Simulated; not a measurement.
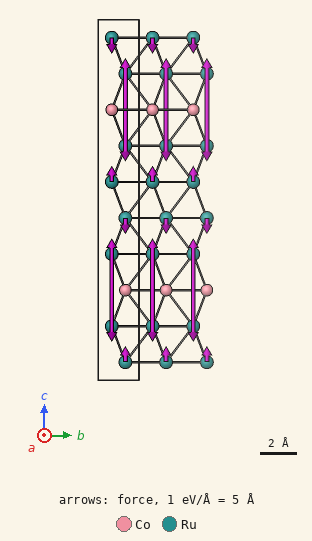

Starting geometry of solid CoRu4 (a generated structure, set up in P6_3/mmc) (coarse preliminary run) with the computed forces as purple arrows. A ball-and-stick model of the cell of the calculation, repeated 1 × 3 × 1 with one cell outlined, seen along the a axis.

These are results of an electronic-structure code, DFT PBE, scalar-relativistic, plane waves, PAW, not measurements. Settings: plane-wave cutoff 420 eV; k-point mesh 6 × 6 × 1; occupations gaussian; smearing width 0.1 eV; collinear spin; cell and atoms relaxed; force threshold 0.04 eV/Å; at most 70 steps.

Q: Is this structure relaxed? If not, where do the atoms go?

A: It isn't relaxed: the largest force vector, on Ru atoms, is 1.00 eV/Å. The atoms end up moving mostly along the starting forces (cosine between the two patterns 0.99). The largest moves relative to the cell, 0.052 Å, are those of Ru atoms. Co stays in place. The drawn cell changes as follows: a = b 2.681 → 2.702 Å (+0.8 %), c 20.550 → 21.049 Å (+2.4 %); the volume changes by +4.1 %. Near-neighbour distances that change, for instance: Ru–Ru 2.573 → 2.650 Å, Ru–Ru 2.681 → 2.702 Å, Co–Co 2.681 → 2.702 Å, Co–Ru 2.573 → 2.578 Å. The space group stays P6_3/mmc (No. 194). Over 3 accepted moves (4 points after the start) the energy falls by 37.1 meV per atom. The largest force component goes from 1 to 0.024 eV/Å. The pressure goes from 14.58 to 0.07 GPa. At 1 point the geometry stayed and the basis and grid were re-selected for the new cell (energy shift of 0.3 meV per atom at most each time).

Limits of the set-up: the k-point mesh may be coarse for a cell with partly filled bands.

Cost: the PBE cell relaxation behind this (10 atoms in its input) took 22 s of wall time on one thread of AMD EPYC 9R45 (Zen 5), with a peak memory of 0.61 GiB. The command was `dft run input.yaml --threads 1 --pin off --max-ram 2560MiB --backend cpu --events-out ev --progress --plain --runs-dir out`. The host was shared with other jobs. The program was a development build.
